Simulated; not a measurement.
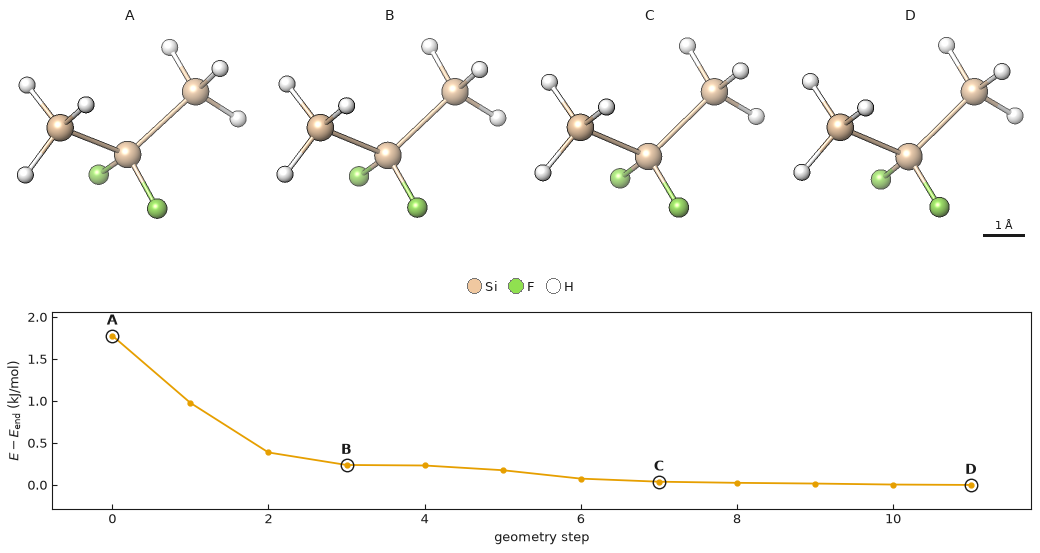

Frames of a relaxation of Si3H6F2, marked on the history of the run. A ball-and-stick model, seen at a tilt.

It is one of the separated products of a reaction.

Method: RKS PBE0-D4/def2-TZVP.

Input
```yaml
crystal:
  periodic: [false, false, false]
  atoms:
    - {symbol: Si, position_ang: [-1.350598, -0.425651, 1.000921]}
    - {symbol: Si, position_ang: [-2.107692, 1.386716, -0.292668]}
    - {symbol: Si, position_ang: [-0.627680, -2.373689, -0.099748]}
    - {symbol: F, position_ang: [-2.502142, -0.834477, 2.032285]}
    - {symbol: F, position_ang: [-0.136165, 0.094619, 1.946854]}
    - {symbol: H, position_ang: [-3.370826, 0.953407, -0.947572]}
    - {symbol: H, position_ang: [-1.099144, 1.714604, -1.329110]}
    - {symbol: H, position_ang: [-2.367137, 2.557285, 0.582759]}
    - {symbol: H, position_ang: [-0.013846, -3.311223, 0.875420]}
    - {symbol: H, position_ang: [0.358470, -2.014740, -1.150825]}
    - {symbol: H, position_ang: [-1.811691, -3.007355, -0.737141]}
basis:
  gaussian: {orbitals: def2-TZVP}
hamiltonian: {xc: pbe0, dispersion: d4}
relax: {f_tol: 0.005, max_steps: 200}
```

Command:
```bash
dft run in.yaml --threads 4 --pin off --events-out ev --progress --plain --max-ram 66560MiB --backend cuda --devices 0, --max-vram 37GiB
```

**Describe the path.**

The atom that moves furthest after the best rigid fit is H9 (0.16 Å). By element the largest moves are H 0.16 Å, F 0.14 Å, Si 0.07 Å. Among the contacts that change: Si1–F5 1.625 → 1.601 Å, Si2–H7 1.483 → 1.487 Å. Among the angles between lasting bonds that change: Si2–Si1–Si3 118.7° → 116.6°. The energy falls by 1.78 kJ/mol in 11 geometry steps. Largest force component: 0.63 eV/Å at the start, 0.00037 eV/Å at the end. The forces were under the threshold at step 6 (counted from 0), but the run went on from there. From step 0 to 3: F atoms move most (0.04 Å), energy −1.54 kJ/mol. From step 3 to 7: H atoms move most (0.08 Å), energy −0.20 kJ/mol. From step 7 to 11: H9 moves most (0.05 Å), energy −0.04 kJ/mol.

| step | E − E(0), kJ/mol | largest force component, eV/Å |
| --- | --- | --- |
| 0 | 0.00 | 0.6337 |
| 1 | -0.80 | 0.3710 |
| 2 | -1.39 | 0.1487 |
| 3 | -1.54 | 0.0861 |
| 4 | -1.55 | 0.0814 |
| 5 | -1.60 | 0.0632 |
| 6 | -1.70 | 0.0035 |
| 7 | -1.74 | 0.0350 |
| 8 | -1.75 | 0.0324 |
| 9 | -1.76 | 0.0430 |
| 10 | -1.77 | 0.0196 |
| 11 | -1.78 | 0.0004 |

Time and hardware: the PBE0-D4/def2-TZVP relaxation behind this (11 atoms in its input) took 13 s of wall time on one NVIDIA H100 GPU, with 4 threads of AMD EPYC 7R13. The host and GPU were shared, and the program was a development build.
